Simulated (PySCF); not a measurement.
## Run report: K⁴⁺, atomic calculation

K⁴⁺, configuration 1s2 2s2 2p6 3s2 3p3, multiplicity 4. Computed at this level: unrestricted LDA, even-tempered 20s13p5d5f, spin-free X2C-1e, Gaussian nucleus (PySCF).

## The input
```python
from pyscf import gto, scf, dft, mp, cc
mol = gto.M(atom="K 0 0 0", charge=4, spin=3, symmetry="D2h",
            basis=gto.etbs([(0, 20, 0.13, 2.5), (1, 13, 0.17, 2.5), (2, 5, 1.5, 2.7), (3, 5, 2.3, 2.7)]),
            nucmod="G")
mf = dft.UKS(mol, xc="LDA,VWN").sfx2c1e()
mf.irrep_nelec = {'Ag': (3, 3), 'B1u': (2, 1), 'B2u': (2, 1), 'B3u': (2, 1)}
mf.kernel()
```

The script is an equivalent of what the driver set up; the driver started from orbitals of its own, so the log can be shorter than this script's would be, and it computed the properties (radii, ⟨L²⟩, response) afterwards. It held the occupations shell by shell, which the script's counts by irreducible representation don't always enforce.

Hardware: 1 CPU thread, shared host.

## The program's output (extracts)
```
damping factor = 0
level_shift factor = 0
DIIS = <class 'pyscf.scf.diis.CDIIS'>
diis_start_cycle = 1
diis_space = 10
diis_damp = 0
SCF conv_tol = 1e-09
SCF conv_tol_grad = None
number electrons alpha = 9  beta = 6
XC functionals = LDA,VWN
    P. A. M. Dirac.,  Math. Proc. Cambridge Philos. Soc. 26, 376 (1930)
    F. Bloch.,  Z. Phys. 57, 545 (1929)
    S. H. Vosko, L. Wilk, and M. Nusair.,  Can. J. Phys. 58, 1200 (1980)
cycle= 1 E= -595.225682088808  delta_E= -0.0167  |g|= 0.0474  |ddm|= 0.0849
cycle= 2 E= -595.225736095405  delta_E= -5.4e-05  |g|= 0.0123  |ddm|= 0.00781
cycle= 3 E= -595.225741225707  delta_E= -5.13e-06  |g|= 0.000913  |ddm|= 0.00143
cycle= 4 E= -595.225741289001  delta_E= -6.33e-08  |g|= 8.84e-05  |ddm|= 0.000384
cycle= 5 E= -595.225741289989  delta_E= -9.87e-10  |g|= 5.93e-07  |ddm|= 4.84e-05
converged SCF energy = -595.225741289989  <S^2> = 3.750218  2S+1 = 4.000109
```

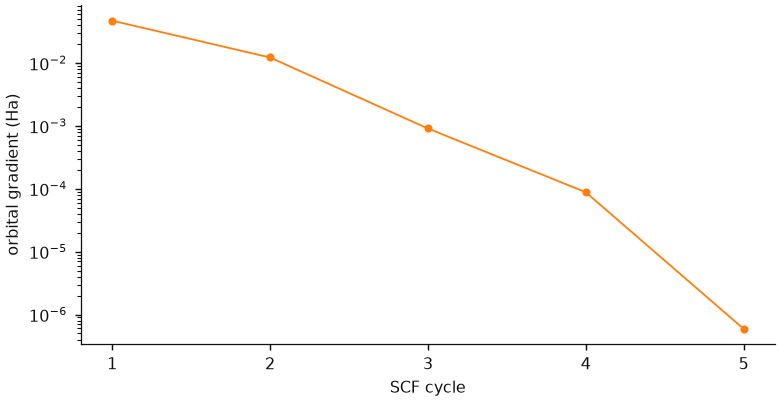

*Convergence: orbital gradient against the SCF cycle.*

The residual falls at every step. It goes from 0.047 to 5.9×10⁻⁷ in 5 steps.

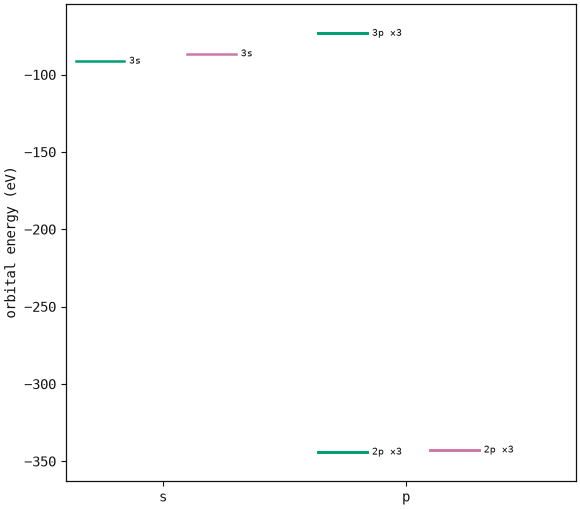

*Orbital energies of the mean field, from the top down to −344.0 eV, by angular momentum, α spin at the left of each column and β at the right; ×n counts the orbitals under one label.*

The highest filled orbital is 3p α at −73.3 eV, the lowest empty one p β at −68.7 eV.

## Summary

```tsv
quantity	value
outcome	converged
total energy	−595.225741 hartree
⟨S²⟩	3.750
SCF iterations	5
CPU time	0.7 s (integrals apart)
```
